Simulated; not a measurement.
# AlAs (honeycomb monolayer): G0W0 under other settings

A base run on AlAs (honeycomb monolayer), then changed inputs.

Method: G0W0 on PBE, plane waves, PAW; PAW set soft_1.

## Step 1: Set-up

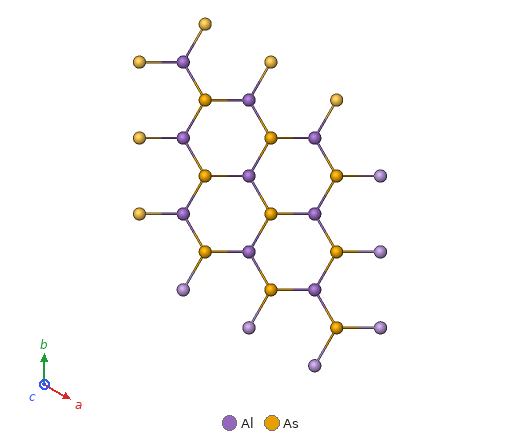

The cell as given, from above (aluminium purple, arsenic orange). 3×3×1 cells are drawn. Some periodic images of atoms are drawn too.

The cell holds 2 atoms: 1 Al and 1 As. Cell: a = 4.057 Å, b = 4.057 Å, c = 24.100 Å, α = 90.0°, β = 90.0°, γ = 120.0°. Vacuum lies along c.

The structure was relaxed with PBE. The runs that relaxed it are not among those shown. The Coulomb interaction is cut off across the vacuum.

## Step 2: The base run: 6×6×1 mesh, 309 empty bands, screening to 54 eV, PAW set soft_1 files

G0W0 replaces the xc potential by the self-energy, built once from these orbitals. Only a window of levels is corrected, while the sums run over the empty bands that the input names. This step takes PAW set soft_1 files.

Contents of input.yaml:

```yaml
crystal:
  lattice:
    - [4.0571401681, 0.0, 0.0]
    - [-2.0285700841, 3.5135864523, 0.0]
    - [0.0, 0.0, 24.1]
  atoms:
    - { symbol: Al, position: [0.3333333333, 0.6666666667, 0.4909460612] }
    - { symbol: As, position: [0.6666666667, 0.3333333333, 0.5090539388] }
  periodic: [true, true, false]
kpoints:
  mp_grid: { grid: [6, 6, 1] }
hamiltonian:
  xc: pbe
  pseudopotentials: { kind: paw, paw: { folder: soft_1 } }
scf:
  occupations: { method: fixed }
gw:
  n_empty_bands: 309
  ecut_chi: 54.0
  qp_bands: [v2, c2]
  qp_kpoints: band_edges
  screening: { model: contour_deformation }
```

The run is started by

```sh
$ dft run input.yaml --threads 8 --pin off --max-ram 17510MiB --backend cpu --events-out ev --progress --plain --runs-dir out
```

Numbers of over 12 decimals in the logs are rounded to 6 here.

Log:

```text
Engine: dft, aarch64-unknown-linux-gnu
Pseudopotentials: kind: paw
Pseudopotential: Al, paw, valence charge 3, recommended cutoff 420 eV (normal), soft_1/Al.paw
Pseudopotential: As, paw, valence charge 15, recommended cutoff 420 eV (normal), soft_1/As.paw
Functional definition: PBE
  parameter kappa = 0.804
  parameter beta = 0.066725
  exchange = pbe_x(kappa = kappa, mu = beta*pi^2/3)
  correlation = pbe_c(beta = beta)
Crystal: 2 atoms, lattice volume = 343.548 Å³
Basis set: ecut = 420 eV, 6681 PW (Γ)
Bands: 13, of which v1, the nominal top of the filled ones, is band 9 counted from 1 (8 counted from 0)
Symmetry: 6 space group operations
Space group: P3m1 (ITA 156), of the structure as read, at distance tolerance 7.0e-5 Å
k-points: 7 of 36 (time reversal used)
Non-local potential: Al, projectors of the file, l = 0: 2, l = 1: 2, l = 2: 1
Non-local potential: As, projectors of the file, l = 0: 2, l = 1: 2, l = 2: 3, l = 3: 1
PAW form: soft (Blöchl's): semilocal exchange-correlation on the pseudo side does not see the compensation charge
PAW one-centre angular grid: Al, 110 points (default); XC on 64 Gauss nodes
PAW one-centre angular grid: As, 590 points (default); XC on 64 Gauss nodes
Initial density: superposition of atomic densities (neutral atoms: chi_scale 0, normalization atom)
Initial wavefunctions: pseudopotential atomic-orbital guess
Functional: x = pbe(κ = 0.804, μ = 0.219515), c = pbe(β = 0.066725)
SCF iter   1: F=—  HF=-5394.075043 eV  |F-HF|=—  |Δ(HF+E_count)|=         —  Δρ=1.58e-2  dr2=1.75e0  ethr=3.10e-3  ⟨swp⟩=6.6  Hψ=549  notcnv=0  defer=11
preconditioner: auto → none  [insulator: Δε(μ)=1.932 eV  Ē_g=9.302 eV  n_scr=12 (ndim 8)  ℏωp=5.7 eV  f_vac=0.769  ε∞_Penn≈1.4]
SCF iter   2: F=—  HF=-5393.765890 eV  |F-HF|=—  |Δ(HF+E_count)|=   3.09e-1  Δρ=7.79e-3  dr2=7.92e-1  ethr=3.10e-3  ⟨swp⟩=4.9  Hψ=254  notcnv=0  defer=13
SCF iter   3: F=—  HF=-5393.663781 eV  |F-HF|=—  |Δ(HF+E_count)|=   1.02e-1  Δρ=4.82e-3  dr2=2.84e-1  ethr=3.10e-3  ⟨swp⟩=3.9  Hψ=252  notcnv=0  defer=14
SCF iter   4: F=—  HF=-5393.617737 eV  |F-HF|=—  |Δ(HF+E_count)|=   4.60e-2  Δρ=2.42e-3  dr2=4.42e-2  ethr=1.58e-3  ⟨swp⟩=2.7  Hψ=150  notcnv=0  defer=12
SCF iter   5: F=—  HF=-5393.609595 eV  |F-HF|=—  |Δ(HF+E_count)|=   8.14e-3  Δρ=6.23e-4  dr2=1.86e-3  ethr=2.45e-4  ⟨swp⟩=2.7  Hψ=146  notcnv=0  defer=14
SCF iter   6: F=—  HF=-5393.609369 eV  |F-HF|=—  |Δ(HF+E_count)|=   2.25e-4  Δρ=1.19e-4  dr2=8.33e-5  ethr=1.03e-5  ⟨swp⟩=2.9  Hψ=136  notcnv=0  defer=14
SCF iter   7: F=—  HF=-5393.609370 eV  |F-HF|=—  |Δ(HF+E_count)|=   8.15e-7  Δρ=2.99e-5  dr2=2.34e-6  ethr=4.63e-7  ⟨swp⟩=2.6  Hψ=131  notcnv=0  defer=14
[...]
E_kinetic    = 118.261623
  E_local      = -13446.790959  (includes V_loc(G=0)·N_el)
  E_nonlocal   = -383.052341
  E_hartree    = 6729.575229
  E_xc         = -106.613365
  E_vxc        = -100.833629  (∫ρ·V_xc dr)
  E_paw        = -2482.896380  (= ΣΔE_a)
  E_vpaw       = -115.852691  (= ΣTr[D̂ρ^β])
  E_aug_tail   = -0.000008  (compensation charges beyond the density's cutoff)
  E_ewald      = 4177.906832
  E_smearing   = -0.000000  (= −TS)
  E_closure    = -0.000000  (closes the sum)
  Σ components = -5393.609371   (vs F -5393.609371, Δ=0.00e0)
--- Band table (eV; the first three rows and the last of 7) ---
  k-point 0: bands = [... 5 lower, -16.0541, -7.2230, -5.7752, -5.7752, -3.4933, -1.4596, -0.4718, -0.4718]
  k-point 1: bands = [... 5 lower, -15.8400, -7.6028, -6.7592, -6.1149, -2.5094, -1.3187 (-1.3187°), -0.2741, 0.1627]
  k-point 2: bands = [... 5 lower, -15.3116, -9.4543, -6.6372, -6.1374, -2.7414, -1.9717, 0.1003, 1.0629]
  k-point 6: bands = [... 5 lower, -14.7866, -10.1217, -8.3967, -5.1917, -3.0314, -0.1576, 1.0718, 1.7461]
  ° read free of the cell's end (the report's vacuum.weakly_bound_levels)
--- G₀W₀: contour deformation, 6 samples at zero and on the imaginary axis and 2 off it, 36 q-points, 309 empty bands' worth ---
  eigenvalues of the whole cell's RPA ε∞ on this k-mesh (on a slab, of 1 + 4πα/V) = 1.1236, 2.6339, 2.6339; static W/v taken at q = 0 is 0.596088
  gw.qp_kpoints: band_edges: 6 of 7 stored k-points solved, in 1 pass; an edge of the gap read off the rows below is read off those points alone
    valence top: of the k-points left out ik 4 came nearest to being solved in a further pass, in band 9 (counted from 1, as in the quasiparticle table): it holds the edge there only if its correction is more favourable than any solved in that band by at least 1.075 eV; those differ by 0.135 eV
    conduction bottom: of the k-points left out ik 4 came nearest to being solved in a further pass, in band 10 (counted from 1, as in the quasiparticle table): it holds the edge there only if its correction is more favourable than any solved in that band by at least 1.206 eV; those differ by 0.296 eV
    ik  band        ε_KS         Σx   Σc(E_QP)       V_xc       Z   E_QP_lin       E_QP  E_QP is
     0     8     -5.7752   -15.9676     1.4718   -13.8941  0.7258    -6.3895    -6.3769  root
     0     9     -5.7752   -15.9676     1.4718   -13.8941  0.7258    -6.3895    -6.3769  root
     0    10     -3.4933    -8.0056    -3.0566   -11.8350  0.7433    -2.6997    -2.7205  root
     0    11     -1.4596    -3.1539    -2.3444    -5.8846  0.7822    -1.0675    -1.0733  root
     1     8     -6.7592   -13.3955     1.9941   -10.6634  0.6717    -7.5357    -7.4971  root
     1     9     -6.1149   -15.7952     1.5667   -13.6021  0.7202    -6.7559    -6.7413  root
     1    10     -2.5094    -6.9147    -3.1378   -10.7184  0.7323    -1.8247    -1.8435  root
     1    11     -1.3187    -4.3036    -2.9330    -7.7194  0.7468    -0.8251    -0.8359  root
[...]
6     8     -8.3967   -14.9149     2.4984   -11.7290  0.6503    -9.1069    -9.0842  root
     6     9     -5.1917   -13.8442     1.2737   -11.8987  0.7112    -5.8815    -5.8636  root
     6    10     -3.0314    -5.2330    -3.1590    -8.8691  0.7199    -2.5455    -2.5543  root
     6    11     -0.1576    -3.2157    -3.2769    -6.8727  0.7280     0.2119     0.2225  root
[key lines of the parts left out:]
SCF converged after 8 iterations
Free energy (F): -5393.609371 eV
Fermi energy:    -5.191696 eV
```

Wall time 53 s (8 threads of Arm Neoverse V1, shared host); peak memory 4.3 GiB.

Reading the cycles: dr2 is the Hartree energy of the density residual (eV), the measure of convergence; HF is the Harris–Foulkes estimate of the energy, which meets the free energy F at convergence.

This step gave:

* bands summed: 318
* plane waves in the screening matrix: 335
* q-points in the mesh: 36
* G0W0 gap on the mesh: 3.143 eV
* k of the valence top: 0.3333, 0.3333, 0
* k of the conduction bottom: 0, 0, 0
* starting gap on the mesh: 1.698 eV
* Z at the valence top: 0.7112
* Z at the conduction bottom: 0.7433
* least direct G0W0 gap on the computed points: 3.309 eV

The gap on the mesh goes from 1.70 eV to 3.14 eV, a correction of +1.44 eV. Between the two edge states, bare exchange in place of the xc potential would open the gap by 5.77 eV, and correlation takes back 4.33 eV.

## Step 3: Variant: frequency model

Changes to input.yaml since step 2:

```diff
@@ -21,2 +21,2 @@
   qp_kpoints: band_edges
-  screening: { model: contour_deformation }
+  screening: { model: godby_needs }
```

Log:

```text
[...]
Crystal: 2 atoms, lattice volume = 343.548 Å³
Basis set: ecut = 420 eV, 6681 PW (Γ)
Bands: 13, of which v1, the nominal top of the filled ones, is band 9 counted from 1 (8 counted from 0)
[... 1 set-up line as in the run before ...]
[...]
k-points: 7 of 36 (time reversal used)
[...]
SCF iter   1: F=—  HF=-5394.075043 eV  |F-HF|=—  |Δ(HF+E_count)|=         —  Δρ=1.58e-2  dr2=1.75e0  ethr=3.10e-3  ⟨swp⟩=6.6  Hψ=549  notcnv=0  defer=11
[...]
SCF iter   8: F=-5393.609371 eV  HF=-5393.609371 eV  |F-HF|=3.84e-9  |Δ(HF+E_count)|=   4.46e-7  Δρ=2.96e-6  dr2=3.67e-8  ethr=5.56e-10  ⟨swp⟩=11.4  Hψ=705  notcnv=0
SCF 1 converged in 8 iterations: F = -5393.609371 eV  dr2 = 3.67e-8
[...]
NSCF: frozen V_eff on 7 k-points
G₀W₀ screening: q 1/7
[... further progress lines ...]
SCF converged after 8 iterations
Free energy (F): -5393.609371 eV
[...]
Internal energy: -5393.609371 eV  (E = F + TS)
E sigma→0 (E₀):  -5393.609371 eV
Fermi energy:    -5.191696 eV
[...]
--- Band table (eV; the first three rows and the last of 7) ---
  k-point 0: bands = [... 5 lower, -16.0541, -7.2230, -5.7752, -5.7752, -3.4933, -1.4596, -0.4718, -0.4718]
  k-point 1: bands = [... 5 lower, -15.8400, -7.6028, -6.7592, -6.1149, -2.5094, -1.3187 (-1.3187°), -0.2741, 0.1627]
  k-point 2: bands = [... 5 lower, -15.3116, -9.4543, -6.6372, -6.1374, -2.7414, -1.9717, 0.1003, 1.0629]
  k-point 6: bands = [... 5 lower, -14.7866, -10.1217, -8.3967, -5.1917, -3.0314, -0.1576, 1.0718, 1.7461]
  ° read free of the cell's end (the report's vacuum.weakly_bound_levels)
--- G₀W₀: ω_p = 30.9158 eV, 36 q-points, 309 empty bands' worth ---
[...]
GN-PPA: 1554412/3484375 pairs with Re ω̃² < 0 across q-mesh
[...]
0     8     -5.7752   -15.9676     1.4275   -13.8941  0.7595    -6.4271    -6.4212  root
     0     9     -5.7752   -15.9676     1.4275   -13.8941  0.7595    -6.4271    -6.4212  root
     0    10     -3.4933    -8.0056    -3.0572   -11.8350  0.7766    -2.7129    -2.7210  root
     0    11     -1.4596    -3.1539    -2.3505    -5.8846  0.8246    -1.0773    -1.0793  root
     1     8     -6.7592   -13.3955     1.7886   -10.6634  0.7420    -7.7190    -7.7026  root
     1     9     -6.1149   -15.7952     1.5107   -13.6021  0.7563    -6.8042    -6.7973  root
     1    10     -2.5094    -6.9147    -3.1164   -10.7184  0.7753    -1.8150    -1.8221  root
     1    11     -1.3187    -4.3036    -2.9209    -7.7194  0.7966    -0.8200    -0.8237  root
[...]
6     8     -8.3967   -14.9149     2.2966   -11.7290  0.7307    -9.3018    -9.2859  root
     6     9     -5.1917   -13.8442     1.1731   -11.8987  0.7550    -5.9728    -5.9642  root
     6    10     -3.0314    -5.2330    -3.1821    -8.8691  0.7669    -2.5743    -2.5773  root
     6    11     -0.1576    -3.2157    -3.2769    -6.8727  0.7852     0.2249     0.2225  root
```

Wall time 58 s (8 threads); peak memory 4.2 GiB.

The G0W0 gap on the mesh is 3.243 eV.

Against the base:

```csv
setting,base,variant
frequency model,contour deformation,plasmon pole
```

```csv
quantity,variant,base
starting gap on the mesh,1.698,1.698
G0W0 gap on the mesh,3.243,3.143
least direct G0W0 gap on the computed points,3.387,3.309
Z at the valence top,0.755,0.711
Z at the conduction bottom,0.777,0.743
```

## Step 4: Summary of results

| Quantity | Value |
| --- | --- |
| base | 3.14 eV, 53 s |
| frequency model | 3.24 eV, 58 s |

What this shows: Frequency model: the gap moves by +0.10 eV. All runs here use a coarse mesh and modest cutoffs; they test settings and are not final values. The mesh in the plane is coarse for a sheet; gap and any exciton binding can still move on denser ones. The many-body steps are scalar-relativistic: spin-orbit coupling is not in them.

[Paths, hosts, dates, memory and timing lines, banners, echoed tables and standing remarks are left out of the program output.]

[Logs are printed without paths, hosts, clocks, repeated set-up lines and the standing remarks that a program may print on its own settings, such as how far it seeks lower states.]

[Runs of the session that timed out or met a known fault of the program may be left out.]

[Cells called generated may have been cut or substituted from an entry of the Crystallography Open Database or the Materials Project.]

[Hosts, paths, dates, database ids (printed as entryN), source tags and the programs' standing remarks are cut or masked in the printed files.]
